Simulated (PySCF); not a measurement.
# C5H12OSi: what the fields show

Input

```
{"job": {"kind": "nmr", "xc": "PBE0", "basis": "pcSseg-1"}, "charge": 0, "multiplicity": 1}
C      2.581908     0.066716     0.283687
O      1.481646     0.921658     0.089902
C      0.426107     0.297072    -0.567993
C     -0.962499     0.788482    -0.322863
C     -1.204435     1.940226     0.617734
C     -0.540614    -0.555267     0.223438
Si    -1.210656    -2.164026    -0.472274
H      2.305973    -0.808742     0.883626
H      3.338383     0.646914     0.808690
H      2.986003    -0.280007    -0.675806
H      0.684671    -0.035333    -1.574648
H     -1.624061     0.777015    -1.182221
H     -1.158474     2.884065     0.077504
H     -0.443933     1.953738     1.393542
H     -2.186555     1.852470     1.080532
H     -0.343202    -0.542038     1.290413
H     -1.353820    -2.039472    -1.924595
H     -0.271127    -3.245952    -0.163791
H     -2.515119    -2.448268     0.127660
```

Run with:

```sh
OMP_NUM_THREADS=1 python probes_run.py task.json out
```

Geometry: GFN2-xTB.

These are results of PySCF 2.14.0, PBE0/pcSseg-1, SCF density, gas phase, non-relativistic, not measurements.

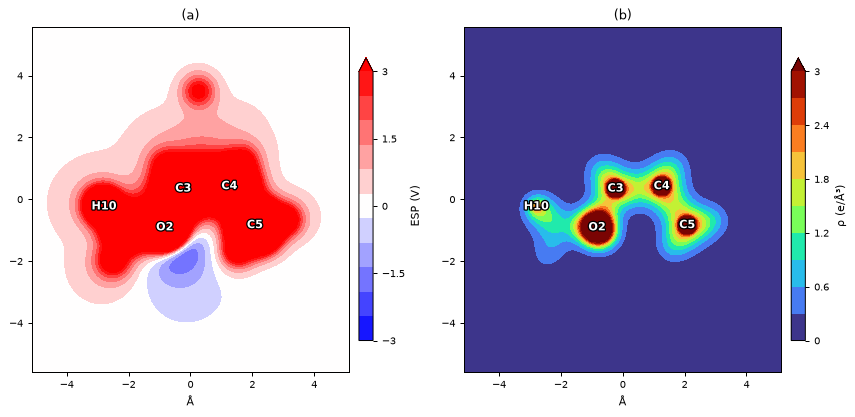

Figure 1. (a) electrostatic potential; (b) total electron density on the plane of atoms O2, C3 and C4.

Read the bonding off the picture.

- The section cuts through O, C and H sites.
- C–O (1.39 Å): ρ is about 2.2 e/Å³ halfway, with its minimum of 1.9 e/Å³ about 0.5 Å from C.
- C–C (1.49 Å): ρ is about 1.7 e/Å³ halfway.
- In this plane, outside the dense part of the molecule, the potential is most negative (−1.9 V) near O2.

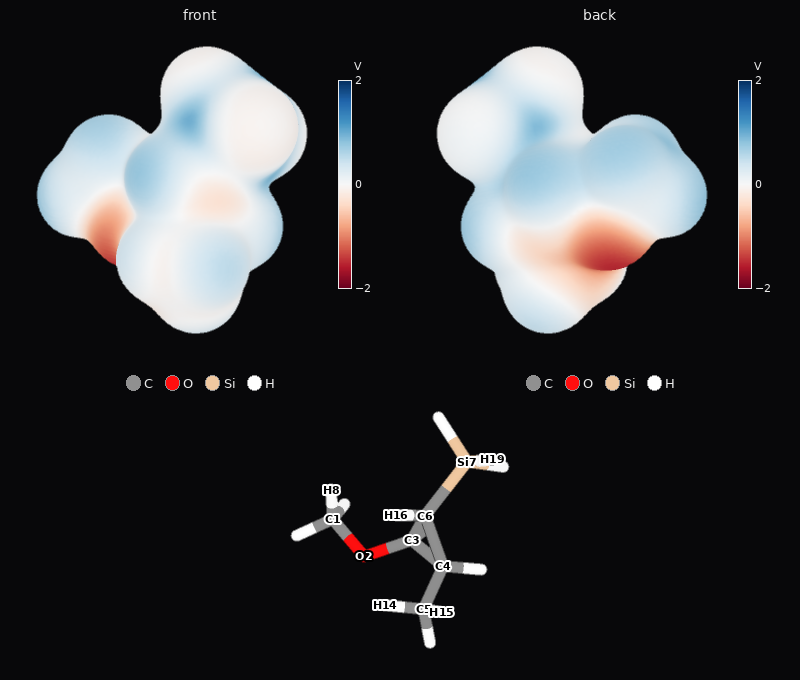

Figure 2. The electrostatic potential painted on the density surface at 0.002 e/bohr³, seen from the front and from behind; red is negative and blue positive. The bare structure is drawn below in the same view.

Describe the electrostatic potential map.

The most negative region (about −1.5 V) lies over O2, the most positive (about +1.0 V) over Si7. O2 is a likely acceptor of a hydrogen bond.

Run time: the PBE0/pcSseg-1 NMR shielding run behind this (19 atoms in its input) needed 57 s on one thread of Arm Neoverse N1, with a peak memory of 0.85 GiB. The host was shared with other jobs.
